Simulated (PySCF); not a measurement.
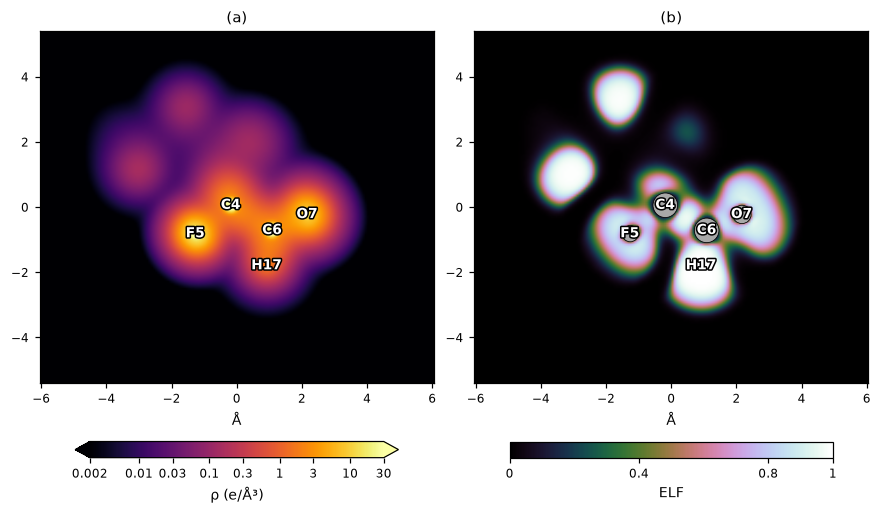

Figure. C5H9FGeO2 (SMILES C[CH2][GeH2][C](F)(C=O)C=O). (a) total electron density; (b) ELF on the plane of atoms F5, C4 and C6. Grey discs cover the atomic cores in the ELF map.

Geometry: GFN2-xTB.

All numbers below come from mPW1PW91/6-31G*, SCF density, gas phase, non-relativistic (PySCF 2.14.0).

The calculation's input:

```
{"job": {"xc": "mPW1PW91", "basis": "6-31G*", "kind": "nmr", "pop": true}, "charge": 0, "multiplicity": 1}
C      2.353801     0.373307    -0.403482
C      1.695326    -0.526918     0.635846
Ge    -0.074579    -1.211723     0.047832
C     -1.264676     0.404475    -0.374210
F     -0.845072     1.158939    -1.456135
C     -2.609083    -0.162786    -0.649587
O     -3.143528    -0.987216     0.037660
C     -1.232801     1.214868     0.866246
O     -1.242065     0.724345     1.962017
H      3.327575     0.710868    -0.053945
H      1.741261     1.250808    -0.603458
H      2.493401    -0.162302    -1.341130
H      1.560985     0.009406     1.576683
H      2.337278    -1.383912     0.844723
H     -0.856643    -1.998447     1.048089
H     -0.012045    -1.947446    -1.273078
H     -3.065492     0.235730    -1.573124
H     -1.172402     2.304324     0.697396
```

Command:

```sh
OMP_NUM_THREADS=1 python ens_run.py task.json out
```

Interpret the plot.

Answer. The plane passes through C, F, O and H nuclei.
C–O (1.20 Å): ρ is about 3.4 e/Å³ halfway; the ELF peaks at about 0.85 between the atoms (a multiple bond).
C–F (1.38 Å): ρ at the midpoint is about 2 e/Å³, with its minimum of 1.6 e/Å³ about 0.5 Å from C; the ELF peaks at about 0.80 between the atoms; a polar covalent bond.
C–C (1.48 Å): ρ at the midpoint is about 1.8 e/Å³; the ELF peaks at about 0.95 between the atoms; a shared electron pair.
C–H (1.10 Å): the density is about 2 e/Å³ at the midpoint; the ELF climbs to about 1 towards the hydrogen, as it does in any bond to H (a covalent bond by its length).
The ELF also peaks beside F5 and O7, away from the bonds: lone-pair regions.

The mPW1PW91/6-31G* NMR shielding run behind this (18 atoms in its input) needed 31 s (wall time) on one thread of Intel Xeon Platinum 8581C, with a peak memory of 1 GiB. The host was shared, so the time is rough.
